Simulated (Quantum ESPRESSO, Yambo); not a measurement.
# CF (chair-type functionalised monolayer): the gap under biaxial strain, part 2 of 2

Does PBE give the same change of gap under biaxial strain as G0W0? The case is CF (chair-type functionalised monolayer).

Quantum ESPRESSO 7.5 and Yambo 5.3.0; PBE and many-body steps on it, plane waves. Known limits of the many-body steps: not at the basis limit; bindings not settled in the k mesh.

So far. Step 7 (G0W0, strain -1 %): The gap on the mesh goes from 3.17 eV to 6.93 eV, a correction of +3.76 eV. Step 8 (Excitons, strain -1 %): The lowest state lies at 4.790 eV, 2.138 eV under the direct gap.

## 9. G0W0, strain +1 %

This step: G0W0 on PBE, plane waves, norm-conserving pseudopotentials.

The cell differs from the one that the last finished run ended in (a 2.580 → 2.633 Å, b 2.580 → 2.633 Å).

Contents of gw9.in:

```
HF_and_locXC
gw0
dyson
ppa
em1d
rim_cut
rim_w
RandQpts= 3000000
RandGvec= 100 RL
CUTGeo= "slab z"
RandGvecW= 9 RL
EXXRLvcs= 74 Ry
VXCRLvcs= 296 Ry
Chimod= "HARTREE"
% BndsRnXp
 1 | 36 |
%
NGsBlkXp= 137 RL
% LongDrXp
 1 | 1 | 0 |
%
% GbndRnge
 1 | 36 |
%
DysSolver= "n"
ExtendOut
PPAPntXp= 27.21138 eV
% QPkrange
 1 | 1 | 10 | 13 |
%
```

Started as:

```bash
$ OMP_NUM_THREADS=2 mpirun -n 4 yambo -F gw9.in -J gw9 -C gw9 > gw9.log
```

Output:

```text
 Yambo, version 5.3.0

 [02] CORE Variables Setup
 =========================

  [... cell, symmetries and grids as in the set-up ...]

  [02.05] Energies & Occupations
  ==============================

  [X] === General ===
  [X] Electronic Temperature                        :  0.000000  0.000000 [eV K]
  [X] Bosonic    Temperature                        :  0.000000  0.000000 [eV K]
  [X] Finite Temperature mode                       : no
  [X] El. density                                   :  0.24437E+24 [cm-3]
[...]
Sc bands terminator                              : no
  Sx RL components                                 :   6545

  QP @ state[ 1 ] K range                          :  1  1
  QP @ state[ 1 ] b range                          :  10  13
  GF energies kind                                 : Perdew, Burke & Ernzerhof(X)+Perdew, Burke & Ernzerhof(C)
  GF WF`s kind                                     : Perdew, Burke & Ernzerhof(X)+Perdew, Burke & Ernzerhof(C)
  Xs energies kind                                 : Perdew, Burke & Ernzerhof(X)+Perdew, Burke & Ernzerhof(C)
  Xs WF`s kind                                     : Perdew, Burke & Ernzerhof(X)+Perdew, Burke & Ernzerhof(C)

 [14] Game Over & Game summary
```

Numbers from this step:

* G0W0 gap on the points computed: 6.877 eV
* starting gap on the mesh: 3.220 eV
* k of the valence top: 0, 0, 0
* k of the conduction bottom: 0, 0, 0
* least direct G0W0 gap on the computed points: 6.877 eV

The gap on the mesh goes from 3.22 eV to 6.88 eV, a correction of +3.66 eV.

Again on this cell's own states.

## 10. Excitons, strain +1 %

This step: Bethe-Salpeter equation on PBE with a scissors shift, plane waves, norm-conserving pseudopotentials.

Contents of bse10.in:

```
optics
bss
bse
em1s
dipoles
rim_cut
rim_w
RandQpts= 3000000
RandGvec= 100 RL
CUTGeo= "slab z"
RandGvecW= 9 RL
Chimod= "HARTREE"
BSKmod= "SEX"
BSEmod= "resonant"
BSSmod= "d"
BSENGexx= 30 Ry
BSENGBlk= 4 Ry
% BSEQptR
 1 | 1 |
%
% BSEBands
 8 | 14 |
%
% BEnRange
 0 | 9 | eV
%
% BDmRange
 0.05 | 0.05 | eV
%
BEnSteps= 181
% BLongDir
 1 | 0 | 0 |
%
% BndsRnXs
 1 | 21 |
%
NGsBlkXs= 4 Ry
% LongDrXs
 1 | 1 | 0 |
%
% KfnQP_E
 3.658 | 1.0 | 1.0 |
%
WRbsWF
FFTGvecs= 33 Ry
```

Started as:

```bash
$ OMP_NUM_THREADS=2 mpirun -n 4 yambo -F bse10.in -J bse10 -C bse10 > bse10.log
```

Output:

```text
 Yambo, version 5.3.0

 [02] CORE Variables Setup
 =========================

  [... cell, symmetries and grids as in the set-up ...]

  [02.05] Energies & Occupations
  ==============================

  [X] === General ===
  [X] Electronic Temperature                        :  0.000000  0.000000 [eV K]
  [X] Bosonic    Temperature                        :  0.000000  0.000000 [eV K]
  [X] Finite Temperature mode                       : no
  [X] El. density                                   :  0.24437E+24 [cm-3]
[...]
< -Wc [G = 5,G`=0] > 0.691400E-4  0.00000 * < -Wc [G = 6,G`=0] >-0.226452E-4  0.00000
     < -Wc [G = 7,G`=0] >-0.226494E-4  0.00000 * < -Wc [G = 8,G`=0] > 0.307456E-5  0.00000
     < -Wc [G = 9,G`=0] > 0.307503E-5  0.00000

    [09.01.05.04] Screened interaction header I/O
    =============================================

    [09.01.05.05] Main kernel loop
    ==============================

    [09.01.05.06] Wave-Function Phases
    ==================================

    [BSE] WF phases found       :  58.03571 [o/o]

   [09.01.06] BSE solver(s) @q1
   ============================

   [09.01.07] Diago Solver @q1
   ===========================

 [12] Game Over & Game summary
```

Numbers from this step:

```yaml
transitions_in_the_window: 972
direct_gap_of_the_transition_levels: 6.878 eV
lowest_state: 4.785 eV
first_strong_exciton_over_a_fiftieth_of_the_strongest_listed: 4.785 eV
binding_of_the_lowest_state_below_the_direct_gap: 2.092 eV
```

The lowest state lies at 4.785 eV, 2.092 eV under the direct gap.

## 11. G0W0, strain -2 %

This step: G0W0 on PBE, plane waves, norm-conserving pseudopotentials.

The cell differs from the one that the last finished run ended in (a 2.633 → 2.554 Å, b 2.633 → 2.554 Å).

gw3.in is the same as gw9.in of step 9.

Started as:

```bash
$ OMP_NUM_THREADS=2 mpirun -n 4 yambo -F gw3.in -J gw3 -C gw3 > gw3.log
```

Output:

```text
 Yambo, version 5.3.0

 [02] CORE Variables Setup
 =========================

  [... cell, symmetries and grids as in the set-up ...]

  [02.05] Energies & Occupations
  ==============================

  [X] === General ===
  [X] Electronic Temperature                        :  0.000000  0.000000 [eV K]
  [X] Bosonic    Temperature                        :  0.000000  0.000000 [eV K]
  [X] Finite Temperature mode                       : no
  [X] El. density                                   :  0.25956E+24 [cm-3]
[...]
Sc bands terminator                              : no
  Sx RL components                                 :   6245

  QP @ state[ 1 ] K range                          :  1  1
  QP @ state[ 1 ] b range                          :  10  13
  GF energies kind                                 : Perdew, Burke & Ernzerhof(X)+Perdew, Burke & Ernzerhof(C)
  GF WF`s kind                                     : Perdew, Burke & Ernzerhof(X)+Perdew, Burke & Ernzerhof(C)
  Xs energies kind                                 : Perdew, Burke & Ernzerhof(X)+Perdew, Burke & Ernzerhof(C)
  Xs WF`s kind                                     : Perdew, Burke & Ernzerhof(X)+Perdew, Burke & Ernzerhof(C)

 [14] Game Over & Game summary
```

This step gave:

```
G0W0 gap on the points computed              : 6.929 eV
starting gap on the mesh                     : 3.126 eV
k of the valence top                         : 0, 0, 0
k of the conduction bottom                   : 0, 0, 0
least direct G0W0 gap on the computed points : 6.929 eV
```

The gap on the mesh goes from 3.13 eV to 6.93 eV, a correction of +3.80 eV.

Again on this cell's own states.

## 12. Excitons, strain -2 %

This step: Bethe-Salpeter equation on PBE with a scissors shift, plane waves, norm-conserving pseudopotentials.

bse4.in, as its differences from bse10.in of step 10:

```diff
@@ -21,3 +21,3 @@
 % BSEBands
- 8 | 14 |
+ 8 | 13 |
 %
@@ -41,3 +41,3 @@
 % KfnQP_E
- 3.658 | 1.0 | 1.0 |
+ 3.803 | 1.0 | 1.0 |
 %
```

Started as:

```bash
$ OMP_NUM_THREADS=2 mpirun -n 4 yambo -F bse4.in -J bse4 -C bse4 > bse4.log
```

Output:

```text
 Yambo, version 5.3.0

 [02] CORE Variables Setup
 =========================

  [... cell, symmetries and grids as in the set-up ...]

  [02.05] Energies & Occupations
  ==============================

  [X] === General ===
  [X] Electronic Temperature                        :  0.000000  0.000000 [eV K]
  [X] Bosonic    Temperature                        :  0.000000  0.000000 [eV K]
  [X] Finite Temperature mode                       : no
  [X] El. density                                   :  0.25956E+24 [cm-3]
[...]
< -Wc [G = 5,G`=0] > 0.706337E-4  0.00000 * < -Wc [G = 6,G`=0] >-0.192262E-4  0.00000
     < -Wc [G = 7,G`=0] >-0.192305E-4  0.00000 * < -Wc [G = 8,G`=0] > 0.234656E-5  0.00000
     < -Wc [G = 9,G`=0] > 0.234708E-5  0.00000

    [09.01.05.04] Screened interaction header I/O
    =============================================

    [09.01.05.05] Main kernel loop
    ==============================

    [09.01.05.06] Wave-Function Phases
    ==================================

    [BSE] WF phases found       :  58.91204 [o/o]

   [09.01.06] BSE solver(s) @q1
   ============================

   [09.01.07] Diago Solver @q1
   ===========================

 [12] Game Over & Game summary
```

Numbers from this step:

```yaml
transitions_in_the_window: 648
direct_gap_of_the_transition_levels: 6.929 eV
lowest_state: 4.773 eV
first_strong_exciton_over_a_fiftieth_of_the_strongest_listed: 4.773 eV
binding_of_the_lowest_state_below_the_direct_gap: 2.156 eV
```

The lowest state lies at 4.773 eV, 2.156 eV under the direct gap.

## 13. G0W0, strain +2 %

This step: G0W0 on PBE, plane waves, norm-conserving pseudopotentials.

The cell differs from the one that the last finished run ended in (a 2.554 → 2.659 Å, b 2.554 → 2.659 Å).

gw5.in is the same as gw3.in of step 11.

Started as:

```bash
$ OMP_NUM_THREADS=2 mpirun -n 4 yambo -F gw5.in -J gw5 -C gw5 > gw5.log
```

Output:

```text
 Yambo, version 5.3.0

 [02] CORE Variables Setup
 =========================

  [... cell, symmetries and grids as in the set-up ...]

  [02.05] Energies & Occupations
  ==============================

  [X] === General ===
  [X] Electronic Temperature                        :  0.000000  0.000000 [eV K]
  [X] Bosonic    Temperature                        :  0.000000  0.000000 [eV K]
  [X] Finite Temperature mode                       : no
  [X] El. density                                   :  0.23960E+24 [cm-3]
[...]
Sc bands terminator                              : no
  Sx RL components                                 :   6569

  QP @ state[ 1 ] K range                          :  1  1
  QP @ state[ 1 ] b range                          :  10  13
  GF energies kind                                 : Perdew, Burke & Ernzerhof(X)+Perdew, Burke & Ernzerhof(C)
  GF WF`s kind                                     : Perdew, Burke & Ernzerhof(X)+Perdew, Burke & Ernzerhof(C)
  Xs energies kind                                 : Perdew, Burke & Ernzerhof(X)+Perdew, Burke & Ernzerhof(C)
  Xs WF`s kind                                     : Perdew, Burke & Ernzerhof(X)+Perdew, Burke & Ernzerhof(C)

 [14] Game Over & Game summary
```

This step gave:

```
G0W0 gap on the points computed              : 6.827 eV
starting gap on the mesh                     : 3.228 eV
k of the valence top                         : 0, 0, 0
k of the conduction bottom                   : 0, 0, 0
least direct G0W0 gap on the computed points : 6.827 eV
```

The gap on the mesh goes from 3.23 eV to 6.83 eV, a correction of +3.60 eV.

Again on this cell's own states.

## 14. Excitons, strain +2 %

This step: Bethe-Salpeter equation on PBE with a scissors shift, plane waves, norm-conserving pseudopotentials.

bse6.in, as its differences from bse4.in of step 12:

```diff
@@ -21,3 +21,3 @@
 % BSEBands
- 8 | 13 |
+ 8 | 14 |
 %
@@ -41,3 +41,3 @@
 % KfnQP_E
- 3.803 | 1.0 | 1.0 |
+ 3.599 | 1.0 | 1.0 |
 %
```

Started as:

```bash
$ OMP_NUM_THREADS=2 mpirun -n 4 yambo -F bse6.in -J bse6 -C bse6 > bse6.log
```

Output:

```text
 Yambo, version 5.3.0

 [02] CORE Variables Setup
 =========================

  [... cell, symmetries and grids as in the set-up ...]

  [02.05] Energies & Occupations
  ==============================

  [X] === General ===
  [X] Electronic Temperature                        :  0.000000  0.000000 [eV K]
  [X] Bosonic    Temperature                        :  0.000000  0.000000 [eV K]
  [X] Finite Temperature mode                       : no
  [X] El. density                                   :  0.23960E+24 [cm-3]
[...]
< -Wc [G = 5,G`=0] > 0.686133E-4  0.00000 * < -Wc [G = 6,G`=0] >-0.234518E-4  0.00000
     < -Wc [G = 7,G`=0] >-0.234558E-4  0.00000 * < -Wc [G = 8,G`=0] > 0.321564E-5  0.00000
     < -Wc [G = 9,G`=0] > 0.321609E-5  0.00000

    [09.01.05.04] Screened interaction header I/O
    =============================================

    [09.01.05.05] Main kernel loop
    ==============================

    [09.01.05.06] Wave-Function Phases
    ==================================

    [BSE] WF phases found       :  58.03571 [o/o]

   [09.01.06] BSE solver(s) @q1
   ============================

   [09.01.07] Diago Solver @q1
   ===========================

 [12] Game Over & Game summary
```

This step gave:

| Quantity | Value |
| --- | --- |
| transitions in the window | 972 |
| direct gap of the transition levels | 6.827 eV |
| lowest state | 4.765 eV |
| first strong exciton (over a fiftieth of the strongest listed) | 4.765 eV |
| binding of the lowest state below the direct gap | 2.062 eV |

The lowest state lies at 4.765 eV, 2.062 eV under the direct gap.

## 15. G0W0, strain +4 %

This step: G0W0 on PBE, plane waves, norm-conserving pseudopotentials.

The cell differs from the one that the last finished run ended in (a 2.659 → 2.711 Å, b 2.659 → 2.711 Å).

gw11.in is the same as gw5.in of step 13.

Started as:

```bash
$ OMP_NUM_THREADS=2 mpirun -n 4 yambo -F gw11.in -J gw11 -C gw11 > gw11.log
```

Output:

```text
 Yambo, version 5.3.0

 [02] CORE Variables Setup
 =========================

  [... cell, symmetries and grids as in the set-up ...]

  [02.05] Energies & Occupations
  ==============================

  [X] === General ===
  [X] Electronic Temperature                        :  0.000000  0.000000 [eV K]
  [X] Bosonic    Temperature                        :  0.000000  0.000000 [eV K]
  [X] Finite Temperature mode                       : no
  [X] El. density                                   :  0.23047E+24 [cm-3]
[...]
Sc bands terminator                              : no
  Sx RL components                                 :   6863

  QP @ state[ 1 ] K range                          :  1  1
  QP @ state[ 1 ] b range                          :  10  13
  GF energies kind                                 : Perdew, Burke & Ernzerhof(X)+Perdew, Burke & Ernzerhof(C)
  GF WF`s kind                                     : Perdew, Burke & Ernzerhof(X)+Perdew, Burke & Ernzerhof(C)
  Xs energies kind                                 : Perdew, Burke & Ernzerhof(X)+Perdew, Burke & Ernzerhof(C)
  Xs WF`s kind                                     : Perdew, Burke & Ernzerhof(X)+Perdew, Burke & Ernzerhof(C)

 [14] Game Over & Game summary
```

This step gave:

```
G0W0 gap on the points computed              : 6.680 eV
starting gap on the mesh                     : 3.216 eV
k of the valence top                         : 0, 0, 0
k of the conduction bottom                   : 0, 0, 0
least direct G0W0 gap on the computed points : 6.680 eV
```

The gap on the mesh goes from 3.22 eV to 6.68 eV, a correction of +3.46 eV.

Again on this cell's own states.

## 16. Excitons, strain +4 %

This step: Bethe-Salpeter equation on PBE with a scissors shift, plane waves, norm-conserving pseudopotentials.

bse12.in, as its differences from bse6.in of step 14:

```diff
@@ -34,3 +34,3 @@
 % BndsRnXs
- 1 | 21 |
+ 1 | 22 |
 %
@@ -41,3 +41,3 @@
 % KfnQP_E
- 3.599 | 1.0 | 1.0 |
+ 3.464 | 1.0 | 1.0 |
 %
```

Started as:

```bash
$ OMP_NUM_THREADS=2 mpirun -n 4 yambo -F bse12.in -J bse12 -C bse12 > bse12.log
```

Output:

```text
 Yambo, version 5.3.0

 [02] CORE Variables Setup
 =========================

  [... cell, symmetries and grids as in the set-up ...]

  [02.05] Energies & Occupations
  ==============================

  [X] === General ===
  [X] Electronic Temperature                        :  0.000000  0.000000 [eV K]
  [X] Bosonic    Temperature                        :  0.000000  0.000000 [eV K]
  [X] Finite Temperature mode                       : no
  [X] El. density                                   :  0.23047E+24 [cm-3]
[...]
< -Wc [G = 5,G`=0] > 0.669501E-4  0.00000 * < -Wc [G = 6,G`=0] >-0.217762E-4  0.00000
     < -Wc [G = 7,G`=0] >-0.217800E-4  0.00000 * < -Wc [G = 8,G`=0] > 0.255849E-5  0.00000
     < -Wc [G = 9,G`=0] > 0.255885E-5  0.00000

    [09.01.05.04] Screened interaction header I/O
    =============================================

    [09.01.05.05] Main kernel loop
    ==============================

    [09.01.05.06] Wave-Function Phases
    ==================================

    [BSE] WF phases found       :  56.84524 [o/o]

   [09.01.06] BSE solver(s) @q1
   ============================

   [09.01.07] Diago Solver @q1
   ===========================

 [12] Game Over & Game summary
```

Numbers from this step:

```yaml
transitions_in_the_window: 972
direct_gap_of_the_transition_levels: 6.680 eV
lowest_state: 4.717 eV
first_strong_exciton_over_a_fiftieth_of_the_strongest_listed: 4.717 eV
binding_of_the_lowest_state_below_the_direct_gap: 1.962 eV
```

The lowest state lies at 4.717 eV, 1.962 eV under the direct gap.

## 17. The series

One mesh (9×9×1), Godby-Needs plasmon pole, 36 bands in every cell; biaxial strain per length. Bindings count from the shifted direct gap of the exciton run.

```tsv
strain (%)	PBE gap (eV)	G0W0 gap (eV)	least direct G0W0 gap (eV)	G0W0 edges	lowest exciton (eV)	binding (eV)
-2	3.126	6.929	6.929	Γ to Γ	4.773	2.156
-1	3.169	6.929	6.929	Γ to Γ	4.790	2.138
+0	3.200	6.913	6.913	Γ to Γ	4.798	2.114
+1	3.220	6.877	6.877	Γ to Γ	4.785	2.092
+2	3.228	6.827	6.827	Γ to Γ	4.765	2.062
+4	3.216	6.680	6.680	Γ to Γ	4.717	1.962
```

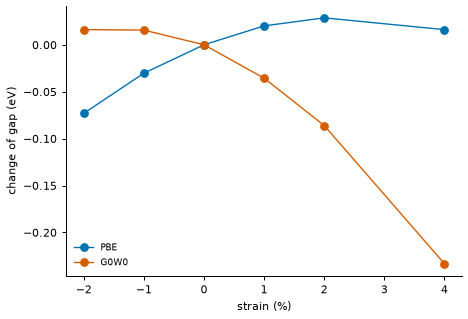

The change of gap against strain.

## 18. Summary of results

```
slope under compression      : +37 (PBE) and −8 (G0W0) meV per %
slope under tension          : +3 (PBE) and −59 (G0W0) meV per %
GW settings, unstrained cell : 9×9×1 mesh, 36 bands
known limits                 : not at the basis limit
```

On the side of compression the slopes of gap against strain are +37 (PBE) and −8 (G0W0) meV per %. On the side of tension the slopes of gap against strain are +3 (PBE) and −59 (G0W0) meV per %. The lowest exciton goes from 4.77 eV to 4.72 eV and its binding from 2.16 eV to 1.96 eV, on one mesh that does not settle the binding. Gaps are read on the mesh, so a valley between its points is missed. Bands and cutoff are finite, so the gap is not at the basis limit. The miss can reach some tenths of an eV and take either sign; the mesh is an error of its own. In the G0W0 run levels were corrected at 1 k point alone, so a gap called «on the mesh» is the least over those, and an edge elsewhere would be missed.

[Paths, hosts, dates, memory and timing lines, banners, echoed tables and standing remarks are left out of the program output.]

[Logs are printed without paths, hosts, clocks, repeated set-up lines and the standing remarks that a program may print on its own settings, such as how far it seeks lower states.]

[Runs of the session that timed out or met a known fault of the program may be left out.]

[Hosts, paths, dates, database ids (printed as entryN), source tags and the programs' standing remarks are cut or masked in the printed files.]
